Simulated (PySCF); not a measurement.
# C₁₆H₁₆FN: electronic excitations, NMR shifts

Aim: compute the electronic excitations, NMR shifts of C₁₆H₁₆FN (`CCCc1ccc(/C=N/c2ccc(F)cc2)cc1`).

Programs: PySCF 2.14.0, with routines of our own; each step states its level. All values are computed. Atoms count from 0.

### 1 The system as given

34 atoms, charge 0, multiplicity 1; geometry from: GFN2-xTB.

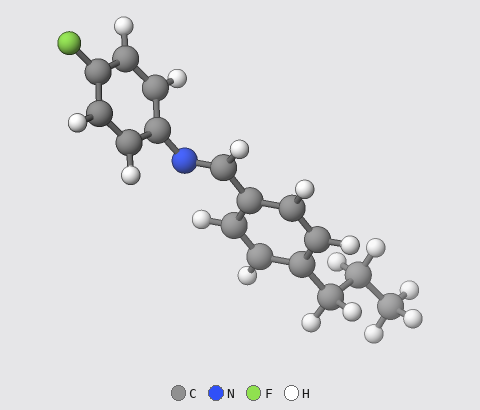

The starting geometry (carbon grey, nitrogen blue, fluorine green, hydrogen white).

### 2 Electronic excitations: TDDFT CAM-B3LYP/6-31G*

The job: settings as JSON, then the geometry in Å.

```
{"job": {"kind": "uv", "basis": "6-31G*", "grid": 1, "kgrid": 1, "vcut": 2.5, "nstates": 10, "ntriplets": 2, "tda": false, "delta": [], "pop": false, "xc": "CAM-B3LYP", "scf": {"conv": 0.0001}}, "charge": 0, "multiplicity": 1}
C     -6.266240     0.280738     0.525846
C     -4.744815     0.322823     0.577136
C     -4.113309    -0.288765    -0.680837
C     -2.623129    -0.125488    -0.645620
C     -2.037226     1.052474    -1.098277
C     -0.672302     1.239141    -1.024069
C      0.148324     0.243959    -0.492330
C      1.583067     0.454126    -0.426413
N      2.373750    -0.432368     0.001790
C      3.745244    -0.311514     0.077156
C      4.543843    -0.797944    -0.960109
C      5.920290    -0.775941    -0.857715
C      6.499112    -0.270143     0.291432
F      7.849058    -0.238512     0.392134
C      5.734079     0.208291     1.338491
C      4.357365     0.186776     1.228660
C     -0.436226    -0.939706    -0.037415
C     -1.802439    -1.115028    -0.111980
H     -6.619224    -0.743603     0.428338
H     -6.634169     0.853026    -0.323201
H     -6.688595     0.705231     1.433763
H     -4.411728     1.358425     0.674338
H     -4.389305    -0.221500     1.454332
H     -4.377513    -1.346575    -0.736767
H     -4.520327     0.214490    -1.560540
H     -2.661982     1.830458    -1.512717
H     -0.231089     2.159896    -1.380620
H      1.936385     1.432962    -0.780964
H      4.070324    -1.186915    -1.848453
H      6.543870    -1.143263    -1.657245
H      6.216771     0.593501     2.222740
H      3.742506     0.557662     2.034497
H      0.202805    -1.706227     0.373440
H     -2.245243    -2.032735     0.247350
```

Level: TDDFT CAM-B3LYP/6-31G*, vertical, gas phase, core orbitals frozen in the response, virtual orbitals cut by energy.

Started as:

```bash
OMP_NUM_THREADS=1 python large_run.py task.json out
```

The driver reads the jobs from task.json and runs them one after another.

What it wrote:

```text
final grid: 122840 points
cycle   1  E = -773.3840370422  dE =  3.895e+00  |g| = 6.668e-01  |ddm| = 5.995e+00
cycle   2  E = -773.3970613320  dE = -1.302e-02  |g| = 7.097e-01  |ddm| = 1.356e+00
cycle   3  E = -773.4871009411  dE = -9.004e-02  |g| = 1.183e-01  |ddm| = 6.666e-01
cycle   4  E = -773.4894373123  dE = -2.336e-03  |g| = 6.602e-02  |ddm| = 1.661e-01
cycle   5  E = -773.4904310928  dE = -9.938e-04  |g| = 1.656e-02  |ddm| = 8.044e-02
cycle   6  E = -773.4904947975  dE = -6.370e-05  |g| = 3.672e-03  |ddm| = 1.957e-02
converged SCF energy = -773.4904947975

Static polarisability (au): isotropic 178.975, principal 120.731 122.562 293.631

Singlet excitations
state   eV       nm        f      main configurations
  1   3.8782    319.7   0.00101   H->L 0.83, H-4->L 0.10
  2   5.1402    241.2   0.93085   H-1->L 0.92
  3   5.1725    239.7   0.00581   H-3->L 0.65, H-1->L+1 0.31
  4   5.1943    238.7   0.04514   H->L+2 0.80, H-2->L+3 0.14
  5   6.0148    206.1   0.10718   H->L+3 0.63, H-2->L 0.19, H-2->L+2 0.12
  6   6.1965    200.1   0.00031   H-4->L 0.74, H->L 0.11
  7   6.2524    198.3   0.12447   H-2->L 0.76, H->L+3 0.17
  8   6.4185    193.2   0.00084   H->L+1 0.91
  9   6.5721    188.7   0.26288   H-1->L+1 0.59, H-3->L 0.33
 10   6.8834    180.1   0.65921   H-3->L+1 0.60, H-2->L+2 0.10, H-1->L+2 0.09

Triplet excitations (Tamm-Dancoff, eV): 3.4007 3.4169
```

Wall time 89 s (1 thread of Intel Xeon 6975P-C, shared host); peak memory 0.61 GiB.

Frontier orbitals and where they lie:

```csv
orbital,eV,atoms
HOMO−4,-9.50,"N8 37 %, C9 10 %, C12 8 %"
HOMO−3,-8.50,"C17 27 %, C5 26 %, C16 23 %"
HOMO−2,-8.45,"C11 25 %, C14 25 %, C15 24 %"
HOMO−1,-7.85,"C6 24 %, C3 22 %, N8 14 %"
HOMO,-7.08,"N8 24 %, C12 18 %, C9 16 %"
LUMO,-0.07,"C7 22 %, N8 21 %, C3 16 %"
LUMO+1,1.24,"C5 26 %, C17 25 %, C4 20 %"
LUMO+2,1.29,"C10 23 %, C15 23 %, C14 22 %"
LUMO+3,1.82,"C9 29 %, C12 28 %, C15 8 %"
```

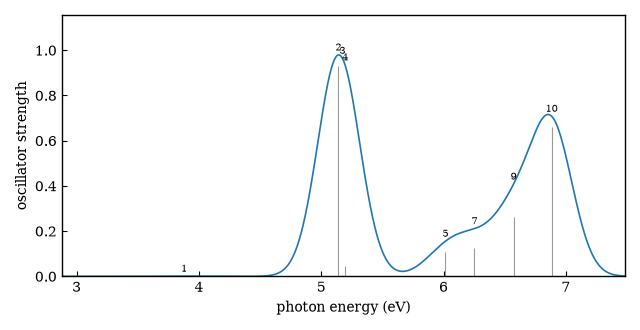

Absorption spectrum from the 10 singlet states computed; above the last one it falls off for lack of states. Lines are broadened to a width of 0.40 eV (Gaussian).

Further results of this job:

```csv
property,computed
dipole moment (D),3.76
polarisability (Å³),26.52
HOMO–LUMO gap (eV),7.01
−ε(HOMO) (eV),7.08
```

### 3 NMR shifts: GIAO PBE/6-311G*

The job, as its differences from that of step 2:

```diff
@@ -1,2 +1,2 @@
-{"job": {"kind": "uv", "basis": "6-31G*", "grid": 1, "kgrid": 1, "vcut": 2.5, "nstates": 10, "ntriplets": 2, "tda": false, "delta": [], "pop": false, "xc": "CAM-B3LYP", "scf": {"conv": 0.0001}}, "charge": 0, "multiplicity": 1}
+{"job": {"kind": "nmr", "basis": "6-311G*", "pop": false, "xc": "PBE", "scf": {"conv": 1e-06}}, "charge": 0, "multiplicity": 1}
 C     -6.266240     0.280738     0.525846
```

With the program's defaults for keys left out, this is: GIAO PBE/6-311G* NMR shielding, non-relativistic, gas phase.

What it wrote:

```text
final grid: 261638 points
cycle   1  E = -772.9135279481  dE =  2.578e+00  |g| = 8.962e-01  |ddm| = 5.670e+00
cycle   2  E = -772.6771237205  dE =  2.364e-01  |g| = 1.352e+00  |ddm| = 2.569e+00
cycle   3  E = -773.0887233851  dE = -4.116e-01  |g| = 3.271e-01  |ddm| = 1.660e+00
cycle   4  E = -773.1100670859  dE = -2.134e-02  |g| = 1.490e-01  |ddm| = 3.953e-01
cycle   5  E = -773.1148235085  dE = -4.756e-03  |g| = 5.570e-02  |ddm| = 2.016e-01
cycle   6  E = -773.1155430440  dE = -7.195e-04  |g| = 1.987e-02  |ddm| = 8.101e-02
cycle   7  E = -773.1156338851  dE = -9.084e-05  |g| = 7.650e-03  |ddm| = 2.436e-02
cycle   8  E = -773.1156488747  dE = -1.499e-05  |g| = 2.016e-03  |ddm| = 8.646e-03
cycle   9  E = -773.1156503100  dE = -1.435e-06  |g| = 5.039e-04  |ddm| = 2.091e-03
cycle  10  E = -773.1156506530  dE = -3.430e-07  |g| = 2.786e-04  |ddm| = 6.148e-04
converged SCF energy = -773.1156506530

GIAO shielding tensors (ppm)
atom      isotropic    diamagn.    paramagn.     s11        s22        s33       span
  0 C      168.510     241.985     -73.475    157.459    159.863    188.207     30.748
  1 C      149.835     247.647     -97.812    136.061    142.427    171.017     34.957
  2 C      139.585     250.363    -110.778    126.097    127.880    164.778     38.681
  3 C       34.526     254.596    -220.070    -54.341    -10.837    168.755    223.096
  4 C       56.844     258.399    -201.555    -42.087     51.363    161.257    203.344
  5 C       51.714     261.124    -209.409    -45.833     36.833    164.143    209.976
  6 C       49.902     258.449    -208.547    -33.235     12.943    169.999    203.234
  7 C       29.664     261.614    -231.949    -40.742     27.649    102.086    142.828
  8 N     -109.848     325.716    -435.564   -409.904    -96.854    177.214    587.117
  9 C       34.072     257.922    -223.850    -42.884     10.114    134.988    177.872
 10 C       69.057     259.203    -190.146    -15.613     60.244    162.539    178.152
 11 C       70.242     253.392    -183.150    -12.538     58.023    165.240    177.778
 12 C       20.484     252.387    -231.903    -50.875     32.862     79.465    130.339
 13 F      279.467     465.370    -185.904    198.591    293.386    346.423    147.832
 14 C       70.222     253.758    -183.536    -12.451     58.030    165.088    177.540
 15 C       70.248     260.701    -190.453    -13.226     61.620    162.350    175.576
 16 C       57.157     262.235    -205.077    -43.364     35.914    178.922    222.286
 17 C       56.374     260.450    -204.077    -42.859     51.225    160.755    203.614
 18 H       31.144      26.241       4.902     27.100     29.827     36.504      9.404
 19 H       31.126      26.493       4.633     27.083     29.887     36.407      9.323
 20 H       30.893      26.022       4.870     26.651     28.324     37.704     11.053
 21 H       30.513      30.969      -0.456     25.482     32.374     33.681      8.199
 22 H       30.408      31.036      -0.628     25.591     32.001     33.631      8.040
 23 H       29.492      32.728      -3.236     25.696     30.135     32.644      6.948
 24 H       29.480      33.240      -3.760     25.762     30.226     32.453      6.691
 25 H       24.959      32.730      -7.771     21.374     23.620     29.884      8.511
 26 H       24.884      34.176      -9.292     22.018     23.964     28.669      6.651
 27 H       23.960      34.442     -10.481     22.043     22.576     27.262      5.219
 28 H       25.793      33.605      -7.812     22.142     25.314     29.923      7.781
 29 H       25.454      24.702       0.751     22.483     25.891     27.988      5.505
 30 H       25.453      25.852      -0.399     22.478     25.879     28.002      5.524
 31 H       25.826      35.302      -9.476     22.191     25.483     29.805      7.614
 32 H       23.971      36.441     -12.470     19.582     23.318     29.013      9.431
 33 H       24.909      34.147      -9.239     21.133     23.679     29.915      8.782
```

Wall time 26 s (1 thread of Intel Xeon 6975P-C, shared host); peak memory 0.6 GiB.

No reference compound was run at this level, so shieldings alone are listed. Atoms listed in one row are averaged.

```csv
atoms,environment,σ (ppm)
C12,aromatic carbon bearing fluorine,20.5
C7,C=N carbon,29.7
C9,aromatic carbon bearing nitrogen,34.1
C3,substituted aromatic carbon,34.5
C6,substituted aromatic carbon,49.9
"C5, C16",aromatic CH,54.4
"C4, C17",aromatic CH,56.6
"C10, C15",aromatic CH,69.7
"C11, C14",aromatic CH,70.2
C2,sp3 CH2 on an aromatic ring,139.6
C1,sp3 CH2,149.8
C0,methyl carbon,168.5
H27,hydrogen on a C=N carbon,23.96
"H26, H32",hydrogen on an aromatic CH,24.43
"H25, H33",hydrogen on an aromatic CH,24.93
"H29, H30",hydrogen on an aromatic CH,25.45
"H28, H31",hydrogen on an aromatic CH,25.81
"H23, H24",hydrogen on an sp3 CH2 on an aromatic ring,29.49
"H21, H22",hydrogen on an sp3 CH2,30.46
"H18, H19, H20",hydrogen on a methyl carbon,31.05
N8,imine nitrogen,-109.8
F13,aryl fluorine,279.5
```

Ring of atoms C3, C4, C5, C6, C16, C17: NICS(0) -7.2, NICS(1) -9.9, NICS(1)zz -24.6 ppm.

Ring of atoms C9, C10, C11, C12, C14, C15: NICS(0) -9.5, NICS(1) -9.7, NICS(1)zz -24.5 ppm.

### 4 Electronic excitations: TDDFT CAM-B3LYP/LANL2DZ

The job, as its differences from that of step 3:

```diff
@@ -1,2 +1,2 @@
-{"job": {"kind": "nmr", "basis": "6-311G*", "pop": false, "xc": "PBE", "scf": {"conv": 1e-06}}, "charge": 0, "multiplicity": 1}
+{"job": {"kind": "uv", "basis": "LANL2DZ", "grid": 1, "kgrid": 1, "vcut": 0.3, "nstates": 10, "ntriplets": 2, "tda": false, "delta": [], "pop": false, "xc": "CAM-B3LYP"}, "charge": 0, "multiplicity": 1}
 C     -6.266240     0.280738     0.525846
```

Level: TDDFT CAM-B3LYP/LANL2DZ, vertical, gas phase, core orbitals frozen in the response, virtual orbitals cut by energy.

What it wrote:

```text
start: PBE on a coarse grid of 28069 points
cycle   1  E = -772.7221893675  dE =  2.766e+00  |g| = 7.867e-01  |ddm| = 7.244e+00
cycle   2  E = -772.4880563007  dE =  2.341e-01  |g| = 1.275e+00  |ddm| = 2.693e+00
cycle   3  E = -772.8677549250  dE = -3.797e-01  |g| = 3.458e-01  |ddm| = 1.689e+00
cycle   4  E = -772.8972931372  dE = -2.954e-02  |g| = 9.739e-02  |ddm| = 4.939e-01
cycle   5  E = -772.8995082550  dE = -2.215e-03  |g| = 3.857e-02  |ddm| = 1.711e-01
cycle   6  E = -772.8998476320  dE = -3.394e-04  |g| = 1.397e-02  |ddm| = 6.104e-02
cycle   7  E = -772.8998991087  dE = -5.148e-05  |g| = 3.632e-03  |ddm| = 2.210e-02
final grid: 122840 points
cycle   8  E = -773.3912754249  dE = -7.384e-03  |g| = 6.267e-02  |ddm| = 5.089e-01
cycle   9  E = -773.3911082981  dE =  1.671e-04  |g| = 7.778e-02  |ddm| = 1.646e-01
cycle  10  E = -773.3923085649  dE = -1.200e-03  |g| = 9.468e-03  |ddm| = 7.820e-02
cycle  11  E = -773.3923299341  dE = -2.137e-05  |g| = 5.262e-03  |ddm| = 1.821e-02
cycle  12  E = -773.3923369411  dE = -7.007e-06  |g| = 1.787e-03  |ddm| = 9.210e-03
cycle  13  E = -773.3923391634  dE = -2.222e-06  |g| = 2.136e-04  |ddm| = 2.829e-03
cycle  14  E = -773.3923392378  dE = -7.442e-08  |g| = 1.328e-04  |ddm| = 7.052e-04
cycle  15  E = -773.3923374070  dE =  1.831e-06  |g| = 2.521e-05  |ddm| = 3.157e-04
converged SCF energy = -773.3923374070

Static polarisability (au): isotropic 142.394, principal 97.368 100.414 229.401

Singlet excitations
state   eV       nm        f      main configurations
  1   3.8546    321.7   0.00070   H->L 0.85, H-4->L 0.08
  2   5.2075    238.1   0.04277   H->L+1 0.78, H-3->L+3 0.17
  3   5.2287    237.1   0.02090   H-2->L 0.58, H-1->L+2 0.36
  4   5.4773    226.4   1.10349   H-1->L 0.86, H->L+3 0.09
  5   6.2833    197.3   0.02292   H-3->L 0.61, H->L+3 0.28
  6   6.3301    195.9   0.00158   H-4->L 0.64, H->L+2 0.12
  7   6.3576    195.0   0.00049   H->L+2 0.80, H-4->L 0.11
  8   6.4831    191.2   0.23993   H->L+3 0.47, H-3->L 0.33
  9   6.8965    179.8   0.25168   H-1->L+2 0.34, H-2->L 0.31, H-1->L+1 0.18
 10   6.9435    178.6   0.03114   H-1->L+1 0.68, H-1->L+2 0.14

Triplet excitations (Tamm-Dancoff, eV): 3.3077 3.5340
```

Wall time 39 s (1 thread of Intel Xeon 6975P-C, shared host); peak memory 0.7 GiB.

### 5 Electronic excitations: TDA OPBE/def2-SV(P)

The job, as its differences from that of step 4:

```diff
@@ -1,2 +1,2 @@
-{"job": {"kind": "uv", "basis": "LANL2DZ", "grid": 1, "kgrid": 1, "vcut": 0.3, "nstates": 10, "ntriplets": 2, "tda": false, "delta": [], "pop": false, "xc": "CAM-B3LYP"}, "charge": 0, "multiplicity": 1}
+{"job": {"kind": "uv", "basis": "def2-SV(P)", "grid": 1, "kgrid": 1, "vcut": 2.5, "nstates": 3, "ntriplets": 0, "tda": true, "delta": [], "pop": false, "xc": "OPBE", "scf": {"level_shift": 2.0, "max_cycle": 57}}, "charge": 0, "multiplicity": 1}
 C     -6.266240     0.280738     0.525846
```

Method: TDA OPBE/def2-SV(P), vertical, gas phase, core orbitals frozen in the response, virtual orbitals cut by energy.

What it wrote:

```text
final grid: 122840 points
cycle   1  E = -772.3728246971  dE =  2.900e+00  |g| = 1.464e+00  |ddm| = 6.464e+00
cycle   2  E = -772.8296679053  dE = -4.568e-01  |g| = 6.131e-01  |ddm| = 1.389e+00
cycle   3  E = -772.9198146727  dE = -9.015e-02  |g| = 4.076e-01  |ddm| = 6.890e-01
cycle   4  E = -772.9596776365  dE = -3.986e-02  |g| = 2.824e-01  |ddm| = 3.641e-01
cycle   5  E = -772.9797611653  dE = -2.008e-02  |g| = 2.008e-01  |ddm| = 2.420e-01
cycle   6  E = -772.9897963218  dE = -1.004e-02  |g| = 1.499e-01  |ddm| = 2.009e-01
cycle   7  E = -772.9952977057  dE = -5.501e-03  |g| = 1.151e-01  |ddm| = 1.690e-01
cycle   8  E = -772.9984054306  dE = -3.108e-03  |g| = 9.159e-02  |ddm| = 1.416e-01
cycle   9  E = -773.0003274666  dE = -1.922e-03  |g| = 7.365e-02  |ddm| = 1.164e-01
cycle  10  E = -773.0014899455  dE = -1.162e-03  |g| = 6.142e-02  |ddm| = 9.292e-02
[... 37 cycles left out ...]
cycle  48  E = -773.0041808505  dE =  5.404e-07  |g| = 2.003e-03  |ddm| = 4.272e-04
cycle  49  E = -773.0041802332  dE =  6.173e-07  |g| = 1.859e-03  |ddm| = 9.781e-04
cycle  50  E = -773.0041807594  dE = -5.261e-07  |g| = 1.725e-03  |ddm| = 7.916e-04
cycle  51  E = -773.0041810418  dE = -2.824e-07  |g| = 1.602e-03  |ddm| = 4.310e-04
cycle  52  E = -773.0041814943  dE = -4.526e-07  |g| = 1.494e-03  |ddm| = 1.247e-03
cycle  53  E = -773.0041828430  dE = -1.349e-06  |g| = 1.396e-03  |ddm| = 6.939e-04
cycle  54  E = -773.0041831403  dE = -2.973e-07  |g| = 1.305e-03  |ddm| = 5.577e-04
cycle  55  E = -773.0041816760  dE =  1.464e-06  |g| = 1.220e-03  |ddm| = 3.602e-04
cycle  56  E = -773.0041818218  dE = -1.458e-07  |g| = 1.143e-03  |ddm| = 5.488e-04
cycle  57  E = -773.0041836401  dE = -1.818e-06  |g| = 1.070e-03  |ddm| = 3.386e-04
SCF not converged, last energy = -773.0041836401
```

Run time: 24 s. Hardware: 1 thread of Intel Xeon 6975P-C, shared host; peak memory 0.64 GiB.

Why it failed: The energy still falls at cycle 57 (gradient 1.1e-03): so large a level shift slows each step until the cap is reached. The remedy is to lower it to 0.1 to 0.3, or drop it. Numbers printed on the way are no properties of the molecule.

### 6 What came out

| quantity | value |
| --- | --- |
| lowest singlet (CAM-B3LYP/6-31G*) | 3.88 eV (320 nm), f = 0.001 |
| brightest single state of those computed | state 2, 5.14 eV, f = 0.931 |
| lowest triplet | 3.40 eV |
| shieldings of C (PBE/6-311G*, means over atoms that exchange) | C12 20.5, C7 29.7, C9 34.1, C3 34.5, C6 49.9, C5 54.4, C4 56.6, C10 69.7 ppm and more |
| runs | 1 failed, 0 ended on unsound input |

**Reading.** The first singlet state (HOMO→LUMO 0.83, HOMO−4→LUMO 0.10) lies at 3.88 eV and is weak; of the 10 states computed, the strongest absorption comes from state 2 at 5.14 eV. The lowest triplet lies 0.48 eV below the lowest singlet (triplets in Tamm-Dancoff, singlets in full TDDFT). At PBE/6-311G*: The largest span, 587 ppm, is at N8, where the paramagnetic term is -436 ppm. NICS(1)zz of -25 ppm above the planar ring from C3 marks a diatropic (aromatic) ring current. NICS(1)zz of -25 ppm above the planar ring from C9 marks a diatropic (aromatic) ring current.
